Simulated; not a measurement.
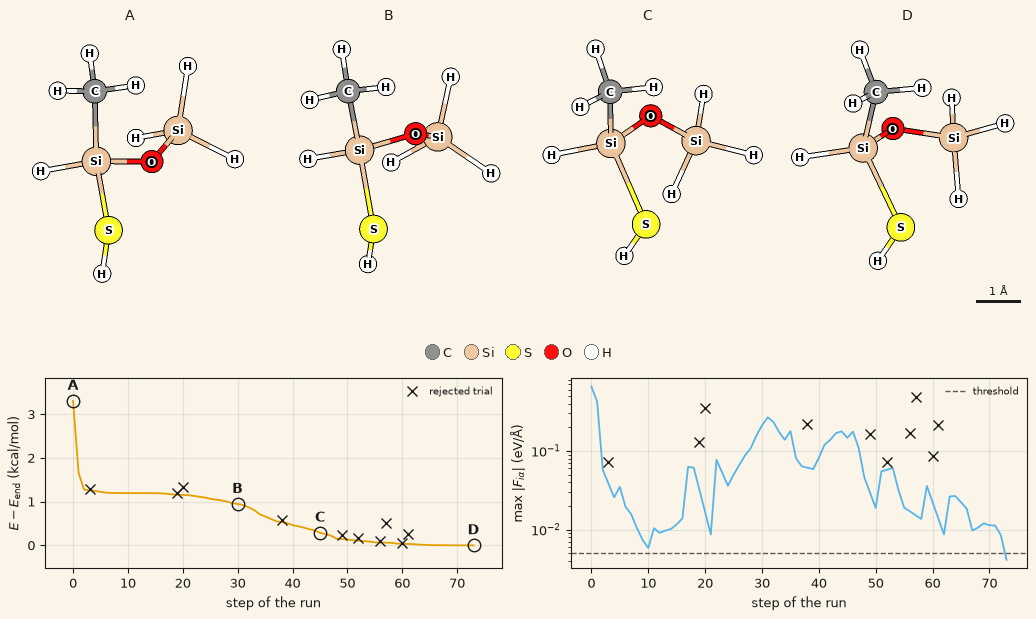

Frames of a relaxation of CH₈OSSi₂, marked on the history of the run. A ball-and-stick model, seen from a free direction.

The start comes from PBE-D4/def2-SVP.

Method: RKS PBE0-D4/def2-TZVP. Settings: force threshold 0.005 eV/Å; at most 150 steps.

Q: What happens along the run?

A: Over 63 accepted moves (73 points after the start) the energy falls by 3.31 kcal/mol. Largest force component: 0.66 eV/Å at the start, 0.0041 eV/Å at the end. The line search rejected the trial steps at points 3, 19, 20, 38, 49, 52, 56, 57 and more of the run, counted from 0. An H atom moves most after the best rigid fit: 1.91 Å. By element the largest moves are H 1.91 Å, O 1.21 Å, S 0.90 Å, Si 0.40 Å, C 0.24 Å. Some distances before and after: O–Si 1.677 → 1.637 Å, H–Si 1.507 → 1.483 Å, C–Si 1.875 → 1.854 Å, H–S 1.362 → 1.344 Å. Among the angles between lasting bonds that change: Si–O–Si 144.1° → 139.9°, O–Si–H 110.6° → 107.5°, O–Si–H 108.3° → 110.7°. Among other motions, groups turn about O–Si by about 160°, O–Si by about 130°. The run took 6.5 min on 4 threads of Arm Neoverse V1, on a shared host. From step 0 to 30: an H atom moves most (0.78 Å), energy −2.36 kcal/mol. From step 30 to 45: H atoms move most (0.88 Å), energy −0.66 kcal/mol. From step 45 to 73: an H atom moves most (0.75 Å), energy −0.29 kcal/mol.

```tsv
step	E − E(0), kcal/mol	largest force component, eV/Å	note
0	0.00	0.6607	
1	-1.65	0.4235	
2	-2.03	0.0572	
3	-2.03	0.0727	rejected
4	-2.06	0.0257	
5	-2.08	0.0349	
6	-2.10	0.0195	
7	-2.11	0.0157	
8	-2.11	0.0105	
9	-2.11	0.0074	
10	-2.11	0.0058	
13	-2.11	0.0097	
17	-2.13	0.0627	
20	-1.97	0.3558	rejected
23	-2.19	0.0531	
27	-2.28	0.0873	
30	-2.36	0.2105	
33	-2.50	0.1742	
37	-2.76	0.0638	
40	-2.84	0.0818	
43	-2.93	0.1679	
46	-3.05	0.1759	
50	-3.17	0.0188	
53	-3.21	0.0606	
56	-3.20	0.1688	rejected
60	-3.26	0.0872	rejected
63	-3.29	0.0263	
66	-3.30	0.0184	
70	-3.31	0.0114	
73	-3.31	0.0041
```
